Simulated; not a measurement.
## SiH$_{5}$ (charge −1): single-point calculation

System: SiH$_{5}$, charge −1.
Method: B3LYP/6-311+G**, RKS, dispersion D3(BJ).

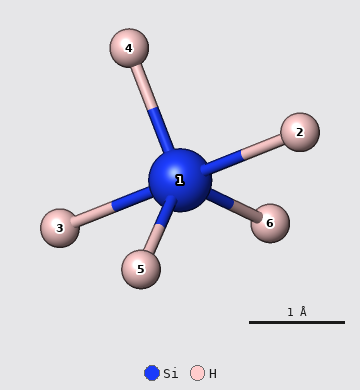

The structure (ball-and-stick view, seen at a tilt; atoms are numbered from 1 in the order of the input).

### Input file
```yaml
crystal:
  periodic: [false, false, false]
  atoms:
    - {symbol: Si, position_ang: [-0.000240, 0.000230, 0.001470]}
    - {symbol: H, position_ang: [-0.019890, -0.007790, 1.639910]}
    - {symbol: H, position_ang: [0.021790, 0.007860, -1.642440]}
    - {symbol: H, position_ang: [1.490630, 0.011850, 0.019200]}
    - {symbol: H, position_ang: [-0.757550, 1.285100, -0.002620]}
    - {symbol: H, position_ang: [-0.734730, -1.297250, -0.015520]}
basis:
  gaussian: {orbitals: 6-311+G_st__st_.json}
total_charge: -1
hamiltonian: {xc: {name: B3LYP}, dispersion: d3bj}
```

Run on 1 thread of Intel Xeon @ 2.70GHz, 189 GiB of memory available, shared host.

Command:
```bash
dft run molecule.yaml --threads 1 --pin off --max-ram 2610MiB --events-out events.jsonl --progress --plain --runs-dir runs
```

### The program's output
```
Functional definition: B3LYP
  name "B3LYP"
  parameter a0 = 0.2
  parameter ax = 0.72
  parameter ac = 0.81
  exchange = (1 - a0 - ax)*slater_x + ax*b88_x + a0*exact_x
  correlation = (1 - ac)*vwn_rpa_c + ac*lyp_c
468 factors; their error is unknown
mean field evaluation 1: about -7958.3557 eV, gradient 1.1e1 eV
mean field evaluation 2: about -7958.7047 eV, gradient 4.1e0 eV
mean field evaluation 4: about -7958.7371 eV, gradient 3.8e-2 eV
mean field evaluation 8: about -7958.7400 eV, gradient 4.4e-4 eV
mean field -7958.74001873 eV, -292.4783010606 hartree, gradient 6.3e-5 eV, S^2 0.000000; 0 other end points of the search recorded, 0 dependent functions left out
reference -7958.74029672 eV, -292.4783112765 hartree; 10, 10 occupied and 51, 51 virtual orbitals, 468 factors
Total energy: -7958.85553600 eV, -292.4825462420 hartree
```

### Summary

```csv
quantity,value
outcome,converged
total energy,−292.482546 hartree
SCF energy,−292.478311 hartree
dispersion energy,−0.004235 hartree
basis functions,61
SCF solution under orbital rotations,stable
wall time,1.2 s
peak memory,0.098 GiB
```
